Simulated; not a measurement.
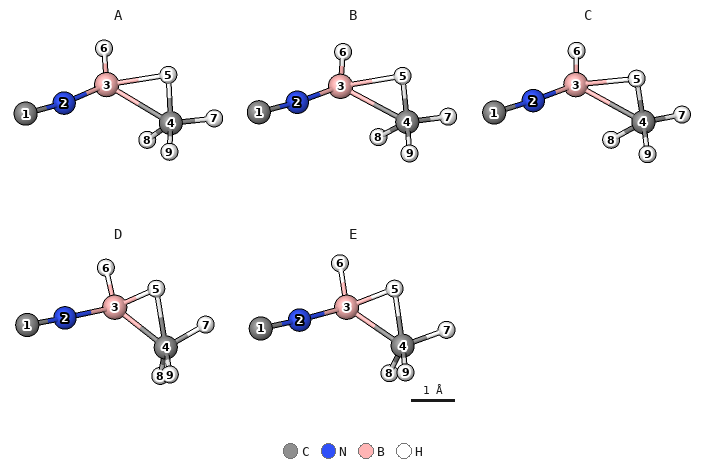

5 geometries from one relaxation of C2H5BN (charge +1), in shuffled order. The picture is a ball-and-stick view, seen at a tilt.

It is one of the separated reactants of a reaction.

The calculation used RKS PBE-D4/def2-SVP. (force threshold 0.03 eV/Å; at most 250 steps)

Put them in the order of the run, from the start to the converged end.

D, E, A, B, C. They are steps 0, 1, 3, 4, 9, at +282.5 kJ/mol, +123.4 kJ/mol, +8.54 kJ/mol, +4.26 kJ/mol relative to the last. The atom that moves furthest after the best rigid fit is H8 (0.65 Å). By element the largest moves are H 0.65 Å, C 0.27 Å, B 0.23 Å, N 0.11 Å. Some distances before and after: B3–H5 1.150 → 1.611 Å, B3–C4 1.519 → 1.819 Å, C4–H5 1.443 → 1.143 Å, N2–B3 1.512 → 1.386 Å. Among the angles between lasting bonds that change: B3–C4–H8 104.8° → 60.9°, N2–B3–H6 111.6° → 132.2°, C4–B3–H6 129.6° → 113.8°. After 9 geometry steps the energy has fallen by 282.5 kJ/mol. Largest force component: 8.2 eV/Å at the start, 0.016 eV/Å at the end. The run took 22 s on 2 threads of Intel Xeon Platinum 8175M @ 2.50GHz (shared host).
